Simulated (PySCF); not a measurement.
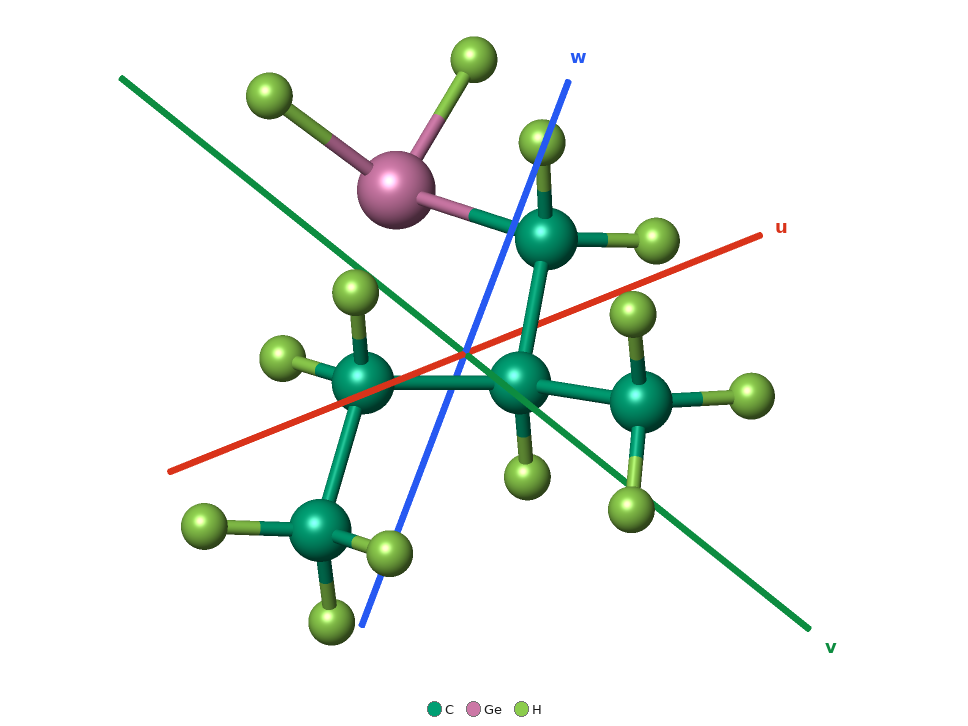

The lines u, v and w are the principal axes of the g tensor. Charge 0, doublet. The geometry was computed by an optimisation with GFN2-xTB. No frequency run is at hand to confirm it as a minimum. Method: UKS B3LYP, def2-TZVP-core on Ge, pcH-1 on C H, non-relativistic, mean-field spin-orbit, GIAO (PySCF 2.14.0).

> Along which axis does g lie farthest from the free-electron value?

Along u: the shift is 20561 ppm.

Give the principal values and shifts.

```tsv
axis	g	shift (ppm)
u	2.02288	20561
v	2.01973	17409
w	2.00188	−437
```

The geometry is semi-empirical. Around Ge such bond lengths and angles can be off by a tenth of an ångström or more and by several degrees, and values that hang on the shape move with them.

Timing: the PySCF run behind this (19 atoms in its input) needed 3.3 min (wall time) on one thread of Arm Neoverse V1, with a peak memory of 1.4 GiB. The host was shared with other jobs, which can slow a run.
